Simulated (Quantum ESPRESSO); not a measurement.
# The band structure of As

A single layer of As with a hexagonal cell, 1.4 Å from its lowest to its highest nuclei, with a = 3.611 Å in the plane. The plot shows bands calculated in Quantum ESPRESSO with the PBE functional (a plane-wave cutoff of 1034 eV). Dots are the computed points. Zero is the top of the valence band.

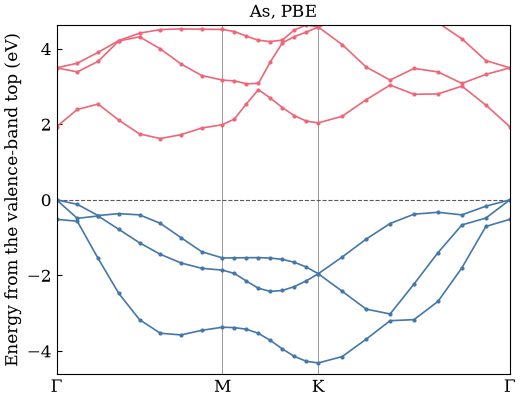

On the lines shown, the highest filled state is at Γ, the lowest empty one between M and Γ (about 38 % of the way from M). The gap between them is 1.62 eV and indirect; the smallest vertical gap is 1.94 eV, at Γ. The uppermost set of filled bands, three in number, spans 4.3 eV on these lines. PBE as a rule gives too small a gap, so the measured one is probably larger. Spin–orbit coupling isn't included.

| point | highest filled (eV) | lowest empty (eV) | difference (eV) |
| --- | --- | --- | --- |
| Γ | 0.00 | 1.94 | 1.94 |
| M | −1.54 | 1.99 | 3.53 |
| K | −1.96 | 2.04 | 3.99 |

Measured cost of this study's runs, whether or not they are used above (Quantum ESPRESSO's pw.x, PBE, As, 2 atoms, cutoff 76 Ry), all on 4 MPI ranks of Arm Neoverse V1, shared host:

| run | k-mesh | wall time |
| --- | --- | --- |
| SCF | 12×12×1 | 20 s |
| bands at fixed density | – | 9.6 s |

Each time is that of one step. Some steps read the files of earlier runs, which need not all be listed here.

[This study's Quantum ESPRESSO runs used version 7.5.]
